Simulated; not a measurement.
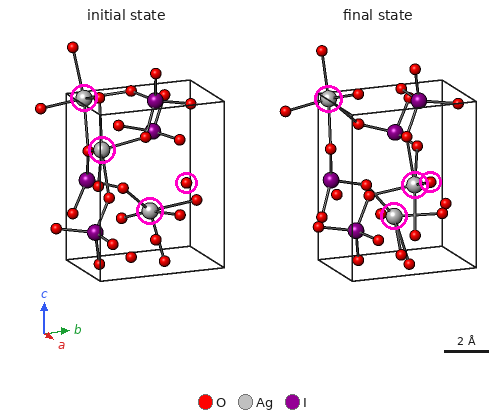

The two relaxed end points of a path for a defect cell of composition Ag3I4O16 with an Ag vacancy (23 atoms in the cell). The picture is a ball-and-stick view of the reduced simulation cell (origin moved), seen slightly off an axis. The atoms that move most are ringed. Lengths and directions refer to the drawn axes. Bonds to atoms that aren't drawn are left out.

Level of theory: DFT, PAW plane waves, LDA.

Set-up: plane-wave cutoff 420 eV; k-point mesh 3 × 3 × 2; cold smearing 0.15 eV; 3 movable images; climbing image; force threshold 0.05 eV/Å; iteration limit 40.

Start:
```
CELL_PARAMETERS angstrom
-2.71716 2.71716 6.08039
2.71716 -2.71716 6.08039
5.43431 5.43431 -12.16077
ATOMIC_POSITIONS crystal
O 0.17043 0.19761 0.16769
O 0.78794 0.97126 0.06580
O 0.52639 0.79051 0.10044
O 0.27038 0.58317 0.18206
O 0.84152 0.65131 0.33397
O 0.20788 0.08681 0.42254
O 0.55277 0.09837 0.39679
O 0.69515 0.35425 0.33286
Ag 0.08421 0.36909 0.37743
Ag 0.87359 0.64895 0.10704
I 0.39417 0.08724 0.12563
I 0.59655 0.80124 0.36557
O 0.10956 0.34809 0.65231
O 0.74085 0.91124 0.56998
O 0.37028 0.87189 0.57695
O 0.32855 0.69595 0.68767
O 0.85418 0.73831 0.81489
O 0.23741 0.01670 0.93271
O 0.62440 0.24090 0.94000
O 0.67358 0.40674 0.82375
Ag 0.93880 0.66068 0.63780
I 0.35811 0.18066 0.62519
I 0.65903 0.91767 0.88250
```

End:
```xyz
23
Lattice="-2.7172 2.7172 6.0804 2.7172 -2.7172 6.0804 5.4343 5.4343 -12.1608" Properties=species:S:1:pos:R:3 pbc="T T T"
O     1.1788    0.5153    1.0264
O     0.9005    0.0241    9.7449
O     1.4972   -0.4786    7.1168
O     1.8408   -0.0297    3.6297
O     1.7077    1.8668    5.7483
O     1.9001    2.7985   -3.8514
O     1.4088    2.8595   -0.7802
O     0.8781    2.6193    3.0504
Ag    2.6168    1.5091   -1.9755
Ag   -0.0009    1.3961    7.2308
I    -0.0180    1.3741    2.0429
I     2.8594    1.1924    4.5385
O     4.0314    3.3735   -5.8501
O     3.7645    2.4942    3.6697
O     4.1027    2.0515    0.2472
O     4.3886    2.9296   -2.3792
O     4.0240    5.3011   -0.7794
O     4.5525    5.5495   -9.0971
O     3.7110    6.2885   -6.3699
O     3.5266    5.3205   -3.8328
Ag    5.5385    3.9289   -8.0683
I     2.7136    4.0697   -4.8756
I     5.2939    4.2413   -1.5208
```

What barrier does the band find between them, and by what path?

The highest point, image 3, lies 0.46 eV above the start and 0.49 eV above the end; the end is at −0.02 eV relative to the start. An Ag atom travels furthest, 3.55 Å from end to end, roughly along [1 3 −2], on a path that bends up to 0.09 Å away from the straight line. At the highest image its nearest neighbour (O) is 2.04 Å away, against 2.13 Å at the start, and the surrounding atoms stand up to 0.52 Å off the mean of their end positions. The band converged in 25 iterations, with a climbing image at the top.

Energies of the converged images:

| image | path (Å) | E (eV) |
| --- | --- | --- |
| 0 | 0.00 | 0.000 |
| 1 | 2.07 | 0.244 |
| 2 | 4.13 | 0.281 |
| 3 | 6.20 | 0.464 |
| 4 | 8.70 | -0.025 |

The geometry at the top of the path:

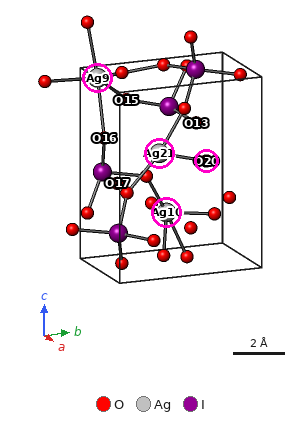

Limits of the set-up: the cell has an odd number of electrons but was run without spin polarisation; the periodic images lie only 7.2 Å apart, so the values are limited by the cell's size.

Cost: 38 min on 4 threads of Arm Neoverse V2 (shared host), peak memory 2.7 GiB.
